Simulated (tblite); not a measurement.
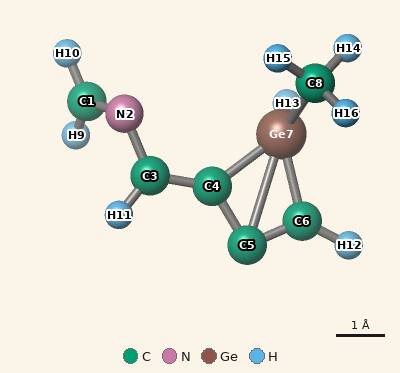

Starting structure of C6H8GeN (multiplicity 2). The picture is a ball-and-stick view, seen at a tilt.

All numbers below come from tblite, GFN2-xTB geometry optimisation, gas phase.

```xyz
16

C     3.0271    0.5325    0.7447
N     2.0559    0.6717   -0.1212
C     1.4758   -0.5434   -0.5723
C     0.2130   -0.8804   -0.2672
C    -0.5482   -2.0555   -0.6217
C    -1.6315   -1.7403    0.0037
Ge   -1.1212   -0.0863    0.7658
C    -2.0520    1.4431    0.0522
H     3.3755   -0.4240    1.1091
H     3.4737    1.4681    1.1088
H     2.0612   -1.1865   -1.2071
H    -2.5922   -2.3014    0.0797
H    -0.9553   -0.0706    2.3151
H    -2.6109    1.8918    0.9138
H    -1.3566    2.1862   -0.3753
H    -2.8219    1.1038   -0.6720
```

**Where does the relaxation end?**

The atom that moves furthest after the best rigid fit is H9 (1.47 Å). By element the largest moves are H 1.47 Å, N 0.64 Å, C 0.51 Å, Ge 0.30 Å. Among the contacts that change: C6–Ge7 1.891 → 2.038 Å, C4–Ge7 1.865 → 2.008 Å, Ge7–C8 1.927 → 2.014 Å, N2–C3 1.420 → 1.374 Å. Bond angles that change, for instance: C4–C5–C6 97.2° → 112.7°, C5–C6–Ge7 100.5° → 90.0°, Ge7–C6–H12 130.2° → 140.4°. Among other motions, torsion angles change about N2–C3 by about 70°, Ge7–C8 by about 35°. After 127 geometry steps the energy has fallen by 119.7 kJ/mol. Cost: 0.76 s on 1 thread of Arm Neoverse V2, on a shared host.

History of the run:

```
step  E − E(0), kJ/mol
   0              0.00
   1            -42.44
   2            -68.25
   3            -76.06
   4            -84.33
   5            -88.63
   6            -91.39
   7            -93.23
   8            -94.69
   9            -95.67
  10            -96.35
  16            -99.20
  22           -100.91
  28           -102.93
  35           -106.95
  41           -110.07
  47           -113.35
  53           -114.85
  59           -116.05
  65           -117.18
  72           -117.84
  78           -118.32
  84           -118.46
  90           -118.85
  96           -119.09
 102           -119.20
 109           -119.57
 115           -119.65
 121           -119.67
 127           -119.68
```

The structure at the end:

```xyz
16

C     3.1605    0.7290    0.3709
N     1.9448    0.3943    0.4467
C     1.5022   -0.7769   -0.1182
C     0.2067   -1.0671    0.0124
C    -0.6486   -2.1173   -0.4254
C    -1.9133   -1.9175   -0.0930
Ge   -1.3948   -0.1816    0.8400
C    -1.9918    1.6016    0.1194
H     3.9326    0.1342   -0.1283
H     3.4691    1.6587    0.8240
H     2.2082   -1.4203   -0.6500
H    -2.7781   -2.5196   -0.2991
H    -1.4299   -0.2771    2.3912
H    -2.9929    1.8347    0.4671
H    -1.3006    2.3640    0.4634
H    -1.9818    1.5696   -0.9650
```

The end point in the same view:

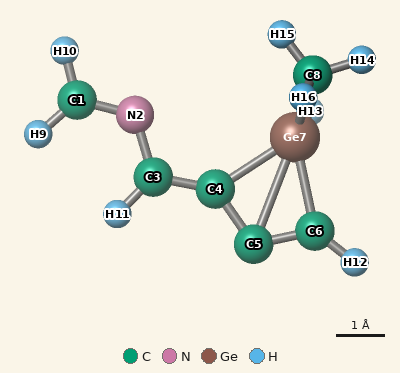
